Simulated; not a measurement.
# Ta2Sb: a trial structure relaxed, part 2 of 3

Where does Ta2Sb go from the start given, anatase type (I4_1/amd, No. 141)?

DFT PBE, scalar-relativistic, plane waves, PAW.

## Step 3: Coarse relaxation

Changes to input.yaml since step 2:

```diff
@@ -25 +25,6 @@
   eigenvalues: true
+relax:
+  adjacent_minimum: "off"
+  f_tol: 0.04
+  max_steps: 70
+  cell: { stress_tol: 0.4 }
```

The log of the run:

```text
Warning: RAYON_NUM_THREADS=1 ignored (pool sized by the plan → 1); use --threads N
basis.fft_grid_basis auto: the FFT boxes are laid along the combinations [[1, 0, 1], [0, 1, 1], [0, 0, 1]] of the cell's own vectors, 4.669, 4.669 and 6.733 Å long. The dense box has 32×32×48 points. Along the cell's own vectors, as sized, it would have 48×48×48, 2.25 times as many. Of the 16 symmetry operations that the crystal satisfies within crystal.symmetry.tolerance (time reversal apart; of a slab, those that keep its plane) the dense box along the cell's own vectors carries 16, and the one as laid loses 12 of those. basis.fft_grid_basis: typed keeps the cell's own vectors: state it where this run's energies or levels are differenced outside the engine with another run's, or held beside a run that keeps those vectors.
Engine: dft, aarch64-unknown-linux-gnu
Pseudopotentials: kind: paw
Pseudopotential: Ta, paw, valence charge 13, recommended cutoff 420 eV (normal), Ta.paw
Pseudopotential: Sb, paw, valence charge 15, recommended cutoff 420 eV (normal), Sb.paw
Functional definition: PBE
  parameter kappa = 0.804
  parameter beta = 0.06672455060314922
  exchange = pbe_x(kappa = kappa, mu = beta*pi^2/3)
  correlation = pbe_c(beta = beta)
Crystal: 6 atoms, lattice volume = 127.929 Å³
Basis set: ecut = 420 eV, 2515 PW (Γ), FFT grids on a1+a3, a2+a3, a3, exchange–correlation on 64×64×96 points (8 copies of the dense FFT grid, shifted against one another)
Bands: 50, of which v1, the nominal top of the filled ones, is band 41 counted from 1 (40 counted from 0)
Symmetry: 16 space group operations
Space group: I41/amd (ITA 141), of the structure as read, at distance tolerance 5.0e-5 Å
k-points: 30 of 216
Non-local potential: Ta, projectors of the file, l = 0: 3, l = 1: 2, l = 2: 2, l = 3: 1
Non-local potential: Sb, projectors of the file, l = 0: 2, l = 1: 2, l = 2: 2, l = 3: 2
PAW form: soft (Blöchl's): semilocal exchange-correlation on the pseudo side does not see the compensation charge
PAW one-centre angular grid: Ta, 590 points (default); XC on 64 Gauss nodes
PAW one-centre angular grid: Sb, 590 points (default); XC on 64 Gauss nodes
Initial density: superposition of atomic densities (neutral atoms: chi_scale 0, normalization atom), corrected by the library's trained network
Initial wavefunctions: pseudopotential atomic-orbital guess
Functional: x = pbe(κ = 0.804, μ = 0.2195149727645171), c = pbe(β = 0.06672455060314922)
SCF iter   1: F=—  HF=-52681.269027 eV  |F-HF|=—  |Δ(HF+E_count)|=         —  Δρ=6.11e-3  dr2=3.78e-2  ethr=1.77e-3  ⟨swp⟩=6.2  Hψ=6163  notcnv=0
preconditioner: auto → Kerker (q_TF=auto, 2.533 Å⁻¹)  [metal: Δε(μ)=0.037 eV  Ē_g=5.696 eV  σ=0.100 eV  W_gap=0.20  n_scr=32 (ndim 8)  ℏωp=18.0 eV  f_vac=0.000  D(μ)=4.54/eV (n_scr^D=32)]
SCF iter   2: F=—  HF=-52681.268413 eV  |F-HF|=—  |Δ(HF+E_count)|=   6.14e-4  Δρ=3.79e-3  dr2=1.77e-2  ethr=4.61e-5  ⟨swp⟩=1.8  Hψ=1800  notcnv=0
SCF iter   3: F=—  HF=-52681.266345 eV  |F-HF|=—  |Δ(HF+E_count)|=   2.07e-3  Δρ=5.76e-4  dr2=7.65e-4  ethr=2.16e-5  ⟨swp⟩=2.0  Hψ=1690  notcnv=0
SCF iter   4: F=—  HF=-52681.266192 eV  |F-HF|=—  |Δ(HF+E_count)|=   1.53e-4  Δρ=2.32e-4  dr2=1.02e-4  ethr=9.33e-7  ⟨swp⟩=2.0  Hψ=1818  notcnv=0
SCF iter   5: F=—  HF=-52681.266179 eV  |F-HF|=—  |Δ(HF+E_count)|=   1.28e-5  Δρ=5.40e-5  dr2=4.26e-6  ethr=1.24e-7  ⟨swp⟩=2.0  Hψ=1879  notcnv=0
SCF iter   6: F=—  HF=-52681.266183 eV  |F-HF|=—  |Δ(HF+E_count)|=   4.23e-6  Δρ=1.42e-5  dr2=3.66e-7  ethr=5.19e-9  ⟨swp⟩=2.0  Hψ=2052  notcnv=0
SCF iter   7: F=-52681.266183 eV  HF=-52681.266183 eV  |F-HF|=1.27e-9  |Δ(HF+E_count)|=   4.11e-8  Δρ=4.29e-6  dr2=3.26e-8  ethr=1.22e-10  ⟨swp⟩=10.2  Hψ=6268  notcnv=0
SCF 1 converged in 7 iterations: F = -52681.266183 eV  dr2 = 3.26e-8
relax step   1: F+E_penalty+E_count = -52681.26618325 eV  Δ(F+E_penalty+E_count) = +0.000e0 eV  max|allowed force component| = 2.386e0 eV/Å  Δτ_max = 0.0000 Å  P = +52.615 GPa  Ω = 127.929 Å³  (7 SCF iters, dr2 threshold 1.00e-7 eV, accepted)
Crystal: 6 atoms, lattice volume = 146.391 Å³
Basis set: ecut = 420 eV, 2873 PW (Γ), FFT grids on a1+a3, a2+a3, a3, exchange–correlation on 64×64×96 points (8 copies of the dense FFT grid, shifted against one another)
Initial density: handed on by an earlier stage of this run
Initial wavefunctions: those handed on with the density
iter 1 solved again at ethr=4.33e-4 eV; its pass at ethr=3.10e-3 eV (dr2=3.55e-1 eV) is discarded
SCF iter   1: F=—  HF=-52685.620946 eV  |F-HF|=—  |Δ(HF+E_count)|=         —  Δρ=1.09e-2  dr2=3.52e-1  ethr=4.33e-4  ⟨swp⟩=1.0  Hψ=7977  notcnv=0
preconditioner: auto → Kerker (q_TF=auto, 2.477 Å⁻¹)  [metal: Δε(μ)=0.016 eV  Ē_g=5.170 eV  σ=0.100 eV  W_gap=0.09  n_scr=32 (ndim 8)  ℏωp=16.8 eV  f_vac=0.000  D(μ)=6.58/eV (n_scr^D=52)]
SCF iter   2: F=—  HF=-52685.560706 eV  |F-HF|=—  |Δ(HF+E_count)|=   6.02e-2  Δρ=6.61e-3  dr2=1.45e-1  ethr=4.29e-4  ⟨swp⟩=1.0  Hψ=1500  notcnv=0
SCF iter   3: F=—  HF=-52685.516499 eV  |F-HF|=—  |Δ(HF+E_count)|=   4.42e-2  Δρ=1.28e-3  dr2=7.07e-3  ethr=1.77e-4  ⟨swp⟩=2.0  Hψ=2182  notcnv=0
SCF iter   4: F=—  HF=-52685.514754 eV  |F-HF|=—  |Δ(HF+E_count)|=   1.75e-3  Δρ=4.13e-4  dr2=5.53e-4  ethr=8.62e-6  ⟨swp⟩=2.0  Hψ=1917  notcnv=0
SCF iter   5: F=—  HF=-52685.514664 eV  |F-HF|=—  |Δ(HF+E_count)|=   8.97e-5  Δρ=1.06e-4  dr2=2.39e-5  ethr=6.74e-7  ⟨swp⟩=2.0  Hψ=1955  notcnv=0
SCF iter   6: F=—  HF=-52685.514670 eV  |F-HF|=—  |Δ(HF+E_count)|=   6.03e-6  Δρ=2.31e-5  dr2=7.84e-7  ethr=2.92e-8  ⟨swp⟩=2.0  Hψ=1819  notcnv=0
SCF iter   7: F=-52685.514670 eV  HF=-52685.514670 eV  |F-HF|=1.91e-8  |Δ(HF+E_count)|=   4.35e-7  Δρ=5.33e-6  dr2=4.69e-8  ethr=7.32e-10  ⟨swp⟩=6.9  Hψ=5715  notcnv=0
SCF 2 converged in 7 iterations: F = -52685.514670 eV  dr2 = 4.69e-8
relax step   2: F+E_penalty+E_count = -52685.51467043 eV  Δ(F+E_penalty+E_count) = -4.248e0 eV  max|allowed force component| = 5.640e-1 eV/Å  Δτ_max = 0.0533 Å  P = +19.047 GPa  Ω = 146.391 Å³  energy of the carried Pulay correction = -7.412e-3 eV  (7 SCF iters, dr2 threshold 6.00e-7 eV, accepted)
Crystal: 6 atoms, lattice volume = 156.096 Å³
Basis set: ecut = 420 eV, 3051 PW (Γ), FFT grids on a1+a3, a2+a3, a3, exchange–correlation on 64×64×96 points (8 copies of the dense FFT grid, shifted against one another)
iter 1 solved again at ethr=4.11e-4 eV; its pass at ethr=3.10e-3 eV (dr2=3.37e-1 eV) is discarded
SCF iter   1: F=—  HF=-52687.035341 eV  |F-HF|=—  |Δ(HF+E_count)|=         —  Δρ=1.43e-2  dr2=3.37e-1  ethr=4.11e-4  ⟨swp⟩=1.0  Hψ=8178  notcnv=0
preconditioner: auto → Kerker (q_TF=auto, 2.451 Å⁻¹)  [metal: Δε(μ)=0.012 eV  Ē_g=4.826 eV  σ=0.100 eV  W_gap=0.07  n_scr=36 (ndim 8)  ℏωp=16.3 eV  f_vac=0.000  D(μ)=7.82/eV (n_scr^D=76)]
SCF iter   2: F=—  HF=-52686.987677 eV  |F-HF|=—  |Δ(HF+E_count)|=   4.77e-2  Δρ=8.38e-3  dr2=1.39e-1  ethr=4.11e-4  ⟨swp⟩=1.0  Hψ=1500  notcnv=0
SCF iter   3: F=—  HF=-52686.956851 eV  |F-HF|=—  |Δ(HF+E_count)|=   3.08e-2  Δρ=1.29e-3  dr2=4.38e-3  ethr=1.69e-4  ⟨swp⟩=2.0  Hψ=2115  notcnv=0
SCF iter   4: F=—  HF=-52686.956105 eV  |F-HF|=—  |Δ(HF+E_count)|=   7.45e-4  Δρ=2.75e-4  dr2=2.44e-4  ethr=5.35e-6  ⟨swp⟩=2.0  Hψ=1946  notcnv=0
SCF iter   5: F=—  HF=-52686.956086 eV  |F-HF|=—  |Δ(HF+E_count)|=   1.95e-5  Δρ=9.51e-5  dr2=2.30e-5  ethr=2.97e-7  ⟨swp⟩=2.0  Hψ=1827  notcnv=0
SCF iter   6: F=—  HF=-52686.956086 eV  |F-HF|=—  |Δ(HF+E_count)|=   5.08e-7  Δρ=3.54e-5  dr2=2.62e-6  ethr=2.80e-8  ⟨swp⟩=2.0  Hψ=2258  notcnv=0
SCF iter   7: F=-52686.956086 eV  HF=-52686.956086 eV  |F-HF|=2.80e-8  |Δ(HF+E_count)|=   3.48e-8  Δρ=9.64e-6  dr2=1.81e-7  ethr=7.32e-10  ⟨swp⟩=7.5  Hψ=6291  notcnv=0
SCF 3 converged in 7 iterations: F = -52686.956086 eV  dr2 = 1.81e-7
relax step   3: F+E_penalty+E_count = -52686.95608646 eV  Δ(F+E_penalty+E_count) = -1.441e0 eV  max|allowed force component| = 7.039e-1 eV/Å  Δτ_max = 0.1296 Å  P = +4.260 GPa  Ω = 156.096 Å³  energy of the carried Pulay correction = -1.092e-2 eV  (7 SCF iters, dr2 threshold 6.00e-7 eV, accepted)
[... from here on, the SCF cycles and remarks between the steps are left out ...]
relax step   4: F+E_penalty+E_count = -52687.74341306 eV  Δ(F+E_penalty+E_count) = -7.873e-1 eV  max|allowed force component| = 8.178e-1 eV/Å  Δτ_max = 0.1595 Å  P = -1.737 GPa  Ω = 156.644 Å³  energy of the carried Pulay correction = -1.112e-2 eV  (7 SCF iters, dr2 threshold 6.00e-7 eV, accepted)
relax step   5: F+E_penalty+E_count = -52688.53287481 eV  Δ(F+E_penalty+E_count) = -7.895e-1 eV  max|allowed force component| = 1.188e0 eV/Å  Δτ_max = 0.1559 Å  P = -4.368 GPa  Ω = 153.313 Å³  energy of the carried Pulay correction = -9.942e-3 eV  (7 SCF iters, dr2 threshold 6.00e-7 eV, accepted)
relax step   6: F+E_penalty+E_count = -52689.53907236 eV  Δ(F+E_penalty+E_count) = -1.006e0 eV  max|allowed force component| = 1.944e0 eV/Å  Δτ_max = 0.1490 Å  P = -4.161 GPa  Ω = 147.065 Å³  energy of the carried Pulay correction = -7.664e-3 eV  (7 SCF iters, dr2 threshold 6.00e-7 eV, accepted)
relax step   7: F+E_penalty+E_count = -52690.84886961 eV  Δ(F+E_penalty+E_count) = -1.310e0 eV  max|allowed force component| = 2.677e0 eV/Å  Δτ_max = 0.1618 Å  P = -3.033 GPa  Ω = 140.323 Å³  energy of the carried Pulay correction = -5.088e-3 eV  (7 SCF iters, dr2 threshold 6.00e-7 eV, accepted)
relax step   8: F+E_penalty+E_count = -52692.21365904 eV  Δ(F+E_penalty+E_count) = -1.365e0 eV  max|allowed force component| = 2.761e0 eV/Å  Δτ_max = 0.1861 Å  P = -0.531 GPa  Ω = 133.168 Å³  energy of the carried Pulay correction = -2.209e-3 eV  (6 SCF iters, dr2 threshold 6.00e-7 eV, accepted)
relax step   9: F+E_penalty+E_count = -52693.38555816 eV  Δ(F+E_penalty+E_count) = -1.172e0 eV  max|allowed force component| = 1.832e0 eV/Å  Δτ_max = 0.1971 Å  P = +2.683 GPa  Ω = 126.907 Å³  energy of the carried Pulay correction = +4.417e-4 eV  (6 SCF iters, dr2 threshold 6.00e-7 eV, accepted)
relax step  10: F+E_penalty+E_count = -52694.31875768 eV  Δ(F+E_penalty+E_count) = -9.332e-1 eV  max|allowed force component| = 1.657e0 eV/Å  Δτ_max = 0.1946 Å  P = +5.206 GPa  Ω = 123.386 Å³  energy of the carried Pulay correction = +1.990e-3 eV  (6 SCF iters, dr2 threshold 6.00e-7 eV, accepted)
relax step  11: F+E_penalty+E_count = -52694.51451456 eV  Δ(F+E_penalty+E_count) = -1.958e-1 eV  max|allowed force component| = 8.602e-1 eV/Å  Δτ_max = 0.1949 Å  P = +8.443 GPa  Ω = 122.095 Å³  energy of the carried Pulay correction = +2.569e-3 eV  (7 SCF iters, dr2 threshold 6.00e-7 eV, accepted)
relax step  12: F+E_penalty+E_count = -52694.77109560 eV  Δ(F+E_penalty+E_count) = -2.566e-1 eV  max|allowed force component| = 2.073e-1 eV/Å  Δτ_max = 0.0210 Å  P = +0.588 GPa  Ω = 127.646 Å³  energy of the carried Pulay correction = +1.219e-4 eV  (6 SCF iters, dr2 threshold 6.00e-7 eV, accepted)
relax step  13: F+E_penalty+E_count = -52694.81662836 eV  Δ(F+E_penalty+E_count) = -4.553e-2 eV  max|allowed force component| = 4.726e-2 eV/Å  Δτ_max = 0.0066 Å  P = -0.214 GPa  Ω = 128.378 Å³  energy of the carried Pulay correction = -1.927e-4 eV  (6 SCF iters, dr2 threshold 6.00e-7 eV, accepted)
relax step  14: F+E_penalty+E_count = -52694.81733327 eV  Δ(F+E_penalty+E_count) = -7.049e-4 eV  max|allowed force component| = 3.316e-2 eV/Å  Δτ_max = 0.0093 Å  P = +0.084 GPa  Ω = 128.004 Å³  energy of the carried Pulay correction = -3.217e-5 eV  (6 SCF iters, dr2 threshold 1.40e-7 eV, accepted)
relax step  15: F+E_penalty+E_count = -52694.86522249 eV  Δ(F+E_penalty+E_count) = -4.789e-2 eV  max|allowed force component| = 3.271e-2 eV/Å  Δτ_max = 0.0000 Å  P = +0.599 GPa  Ω = 128.004 Å³  stress off target by 8.75e-1 GPa  SCF on the basis re-selected at this cell (its energy is not comparable with the rows above)  (6 SCF iters)
relax step  16: F+E_penalty+E_count = -52694.86736178 eV  Δ(F+E_penalty+E_count) = -2.139e-3 eV  max|allowed force component| = 6.482e-3 eV/Å  Δτ_max = 0.0009 Å  P = +0.010 GPa  Ω = 128.612 Å³  energy of the carried Pulay correction = -1.830e-4 eV  (6 SCF iters, dr2 threshold 6.00e-7 eV, accepted)
iter 1 solved again at ethr=1.51e-8 eV; its pass at ethr=3.10e-3 eV (dr2=1.24e-5 eV) is discarded
SCF iter   1: F=—  HF=-52694.867500 eV  |F-HF|=—  |Δ(HF+E_count)|=         —  Δρ=7.74e-5  dr2=1.66e-7  ethr=1.51e-8  ⟨swp⟩=4.1  Hψ=10735  notcnv=0
preconditioner: auto → Kerker (q_TF=auto, 2.531 Å⁻¹)  [metal: Δε(μ)=0.026 eV  Ē_g=5.157 eV  σ=0.100 eV  W_gap=0.15  n_scr=34 (ndim 8)  ℏωp=17.9 eV  f_vac=0.000  D(μ)=7.45/eV (n_scr^D=60)]
SCF iter   2: F=—  HF=-52694.867516 eV  |F-HF|=—  |Δ(HF+E_count)|=   1.63e-5  Δρ=3.93e-5  dr2=4.29e-8  ethr=2.03e-10  ⟨swp⟩=1.9  Hψ=1725  notcnv=0
iter 3 did not close the SCF: its close was put off for the readings that it lacked (scf_convergence_deferred on its scf_iter line)
SCF iter   3: F=-52694.867523 eV  HF=-52694.867523 eV  |F-HF|=0.00e0  |Δ(HF+E_count)|=   7.16e-6  Δρ=1.81e-7  dr2=2.07e-11  ethr=5.23e-11  ⟨swp⟩=1.0  Hψ=1500  notcnv=0
iter 4 did not close the SCF: its close was put off for the readings that it lacked (scf_convergence_deferred on its scf_iter line)
SCF iter   4: F=-52694.867523 eV  HF=-52694.867523 eV  |F-HF|=1.46e-11  |Δ(HF+E_count)|=  1.46e-11  Δρ=7.24e-8  dr2=5.62e-12  ethr=1.00e-12  ⟨swp⟩=1.2  Hψ=1506  notcnv=0
iter 5 did not close the SCF: its close was put off for the readings that it lacked (scf_convergence_deferred on its scf_iter line)
SCF iter   5: F=-52694.867523 eV  HF=-52694.867523 eV  |F-HF|=0.00e0  |Δ(HF+E_count)|=  7.28e-12  Δρ=2.85e-8  dr2=7.10e-13  ethr=1.00e-12  ⟨swp⟩=1.0  Hψ=1500  notcnv=0
iter 6 did not close the SCF: its close was put off for the readings that it lacked (scf_convergence_deferred on its scf_iter line)
SCF iter   6: F=-52694.867523 eV  HF=-52694.867523 eV  |F-HF|=7.28e-12  |Δ(HF+E_count)|=  1.46e-11  Δρ=8.07e-9  dr2=5.54e-14  ethr=1.00e-12  ⟨swp⟩=1.0  Hψ=1500  notcnv=0
SCF iter   7: F=-52694.867523 eV  HF=-52694.867523 eV  |F-HF|=2.18e-11  |Δ(HF+E_count)|=  7.28e-12  Δρ=2.71e-9  dr2=7.49e-15  ethr=1.00e-12  ⟨swp⟩=1.2  Hψ=3154  notcnv=0
SCF 17 converged in 7 iterations: F = -52694.867523 eV  dr2 = 7.49e-15
relax step  17: F+E_penalty+E_count = -52694.86752312 eV  Δ(F+E_penalty+E_count) = -1.613e-4 eV  max|allowed force component| = 6.474e-3 eV/Å  Δτ_max = 0.0000 Å  P = +0.010 GPa  Ω = 128.612 Å³  stress off target by 3.67e-2 GPa  SCF on the basis re-selected at this cell (its energy is not comparable with the rows above)  (7 SCF iters)
basis re-selected at this cell: Δ(F+E_penalty+E_count) = -1.613e-4 eV, ΔP = -0.000 GPa vs the last step (what re-selecting the basis moved, of the pressure what is left beyond the Pulay correction that the steps carried, after the strain that the cell walked since its last selection, with what the two solves' SCF thresholds leave and, on support functions, any second-order correction that the steps lacked; it is no measure of the basis error at this ecutwfc). This SCF's stress stands 3.67e-2 GPa from its target on what of the cell is left free (relax.cell.stress_tol is 4.00e-1 GPa) and its largest allowed force component is 6.47e-3 eV/Å (relax.f_tol is 4.00e-2 eV/Å): within both
SCF converged after 7 iterations
Free energy (F): -52694.867523 eV
Harris-Foulkes:  -52694.867523 eV  (|F-HF|=2.18e-11)
Internal energy: -52694.830283 eV  (E = F + TS)
E sigma→0 (E₀):  -52694.848903 eV
Entropy (-TS):   -0.037241 eV (-6.207 meV/atom)
Fermi energy:    15.585731 eV
--- Per-component energies (eV) ---
  E_band       = -775.182234
  E_kinetic    = 1875.674363
  E_local      = -5310.707389  (includes V_loc(G=0)·N_el)
  E_nonlocal   = 787.264134
  E_hartree    = 2162.801092
  E_xc         = -1148.599075
  E_vxc        = -1006.261554  (∫ρ·V_xc dr)
  E_paw        = -42740.529484  (= ΣΔE_a)
  E_vpaw       = -1446.754561  (= ΣTr[D̂ρ^β])
  E_aug_tail   = 0.000592  (compensation charges beyond the density's cutoff)
  E_ewald      = -8320.734515
  E_smearing   = -0.037241  (= −TS)
  E_closure    = -0.000000  (closes the sum)
  Σ components = -52694.867523   (vs F -52694.867523, Δ=0.00e0)
--- Forces (eV/Å), atoms counted from 1 ---
  atom   1  Ta     0.00000000    -0.00000000     0.00647439
  atom   2  Ta     0.00000000     0.00000000     0.00647439
  atom   3  Ta     0.00000000     0.00000000    -0.00647439
  atom   4  Ta    -0.00000000     0.00000000    -0.00647439
  atom   5  Sb     0.00000000    -0.00000000     0.00000000
  atom   6  Sb    -0.00000000    -0.00000000     0.00000000
  max |Σ_I F_I| component: 6.81e-17 eV/Å
--- Stress (GPa, compression-positive) ---
        0.032923       0.000000       0.000000
        0.000000       0.032923      -0.000000
       -0.000000       0.000000      -0.036723
  P = ⅓ Tr σ = 0.0097 GPa (0.097 kbar)
--- Band table (eV; the first three rows and the last of 30) ---
  k-point 0: bands = ["-52.4305", "-52.3831", "-52.3626", "-52.3290", "-19.2615", "-19.2615", "-19.1990", "-19.0725", "-19.0505", "-19.0505", "-18.9410", "-18.9410", "-18.5967", "-18.5729", "-18.4008", "-18.4008", "-13.2340", "-13.2235", "-13.2117", "-13.2083", "-13.2045", "-13.2045", "-13.1806", "-13.1694", "-13.1694", "-13.1616", "3.8659", "6.9852", "10.9983", "11.6277", "11.6536", "11.6536", "12.4391", "12.4391", "12.6447", "12.8439", "13.4445", "14.2907", "15.1604", "15.3014", "15.3014", "16.0204", "16.8089", "16.8089", "16.9915", "17.4006", "17.9617", "17.9617", "18.1606", "18.3695"]
  k-point 1: bands = ["-52.4259", "-52.3796", "-52.3671", "-52.3326", "-19.2643", "-19.2087", "-19.1385", "-19.0944", "-19.0445", "-19.0399", "-18.9479", "-18.9460", "-18.6063", "-18.5713", "-18.4551", "-18.4472", "-13.2282", "-13.2223", "-13.2174", "-13.2119", "-13.2034", "-13.1912", "-13.1786", "-13.1735", "-13.1726", "-13.1618", "4.1295", "6.8346", "10.8811", "11.0229", "11.4244", "11.5789", "12.0477", "12.6601", "13.2498", "13.6883", "13.8496", "14.0268", "14.7585", "15.3953", "15.4199", "15.7882", "15.8926", "16.4389", "17.0906", "17.3015", "17.5728", "18.3113", "18.3373", "18.5896"]
  k-point 2: bands = ["-52.4135", "-52.3795", "-52.3698", "-52.3427", "-19.2377", "-19.1357", "-19.0697", "-19.0327", "-19.0288", "-19.0280", "-18.9606", "-18.9306", "-18.6754", "-18.5986", "-18.5668", "-18.5301", "-13.2195", "-13.2188", "-13.2174", "-13.2127", "-13.1999", "-13.1828", "-13.1803", "-13.1785", "-13.1736", "-13.1638", "4.8320", "6.4091", "10.2051", "10.5372", "11.1111", "11.4586", "12.4184", "13.1038", "13.5546", "13.8507", "13.9198", "14.2897", "14.6847", "14.9508", "15.4855", "15.6479", "16.0880", "16.4122", "16.8261", "17.1993", "17.2840", "17.4764", "18.0225", "18.1399"]
  k-point 29: bands = ["-52.4127", "-52.4127", "-52.3399", "-52.3399", "-19.2772", "-19.2772", "-19.1358", "-19.1358", "-19.0255", "-19.0255", "-18.9502", "-18.9502", "-18.5853", "-18.5853", "-18.4007", "-18.4007", "-13.2258", "-13.2258", "-13.2136", "-13.2136", "-13.2096", "-13.2096", "-13.1711", "-13.1711", "-13.1642", "-13.1642", "5.2336", "5.2336", "10.8131", "10.8131", "11.3540", "11.3540", "13.2751", "13.2751", "13.4392", "13.4392", "14.0126", "14.0126", "14.8756", "14.8756", "15.4534", "15.4534", "15.6703", "15.6703", "17.2333", "17.2333", "17.4170", "17.4170", "18.7165", "18.7165"]
--- Relaxed structure (15 steps of the walk, 15 accepted, 2 SCFs on fresh bases) ---
  F+E_penalty+E_count = -52694.86752312 eV   max|allowed force component| = 6.474e-3 eV/Å   (the final SCF, on the basis selected at the relaxed cell)
  cell:  # Å, volume = 128.6124 Å³
    - [-2.743398014973123, 2.743398014973123, 4.272136786824103]
    - [2.743398014973123, -2.743398014973123, 4.272136786824103]
    - [2.743398014973123, 2.743398014973123, -4.272136786824103]
  atoms:
    - { symbol: Ta, position: [0.3394378175079371, 0.3394378175079371, -9.59077634505152e-34] }
    - { symbol: Ta, position: [1.0894378175079373, 0.5894378175079372, 0.5000000000000001] }
    - { symbol: Ta, position: [0.410562182492063, -0.08943781750793708, 0.5000000000000001] }
    - { symbol: Ta, position: [0.6605621824920631, 0.6605621824920631, 2.027837119118086e-34] }
    - { symbol: Sb, position: [-1.7983348357716805e-18, -1.7983348357716798e-18, 8.034832248048127e-34] }
    - { symbol: Sb, position: [0.7500000000000002, 0.25, 0.5000000000000001] }
```

Run time: 2.8 min. Hardware: 1 thread of an Arm CPU, shared host; peak memory 0.48 GiB.

Relaxation path:

```
step  energy from step 1 (eV/cell)  largest force component (eV/Å)  pressure (GPa)  volume (Å³)
   1                        0.0000                          2.3861           52.61       127.93
   2                       -4.2485                          0.5640           19.05       146.39
   3                       -5.6899                          0.7039            4.26       156.10
   4                       -6.4772                          0.8178           -1.74       156.64
   5                       -7.2667                          1.1877           -4.37       153.31
   6                       -8.2729                          1.9440           -4.16       147.07
   7                       -9.5827                          2.6767           -3.03       140.32
   8                      -10.9475                          2.7608           -0.53       133.17
   9                      -12.1194                          1.8320            2.68       126.91
  10                      -13.0526                          1.6572            5.21       123.39
  11                      -13.2483                          0.8602            8.44       122.09
  12                      -13.5049                          0.2073            0.59       127.65
  13                      -13.5504                          0.0473           -0.21       128.38
  14                      -13.5512                          0.0332            0.08       128.00
  15                      -13.5990                          0.0327            0.60       128.00
  16                      -13.6012                          0.0065            0.01       128.61
  17                      -13.6013                          0.0065            0.01       128.61
```

Step 1 is the start. Steps 15, 17 each repeat the geometry before them on a plane-wave basis chosen anew, so the energy can jump there without any move.

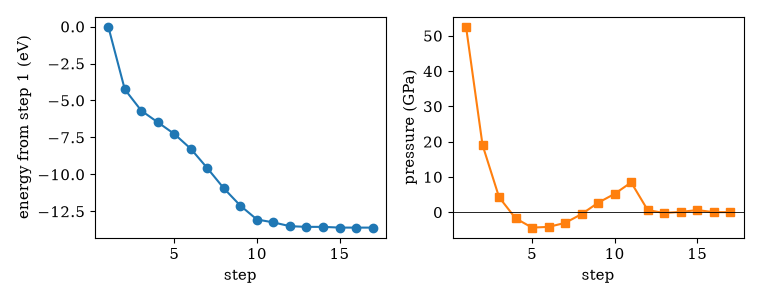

Energy and pressure along the relaxation.

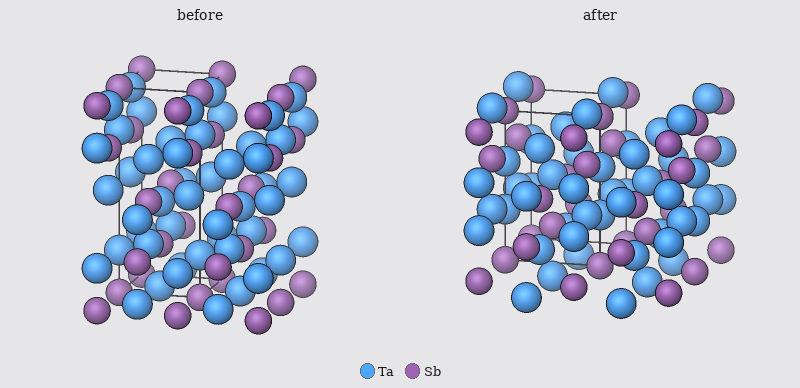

Before and after, at one scale.

Lengths and angles in the start's conventional setting:

|  | before | after | change |
| --- | --- | --- | --- |
| a (Å) | 4.669 | 5.487 | +17.5 % |
| b (Å) | 4.669 | 5.487 | +17.5 % |
| c (Å) | 11.736 | 8.544 | -27.2 % |
| volume (Å³/atom) | 21.32 | 21.44 | +0.5 % |
| shortest distance (Å) | 2.389 | 2.744 | +14.8 % |
| space group (0.01 Å) | I4_1/amd | I4_1/amd | same |

Forces and stress were held to the start's 16 operations: a distortion of lower symmetry was not tested.

(Part 2 of 3 ends here.)
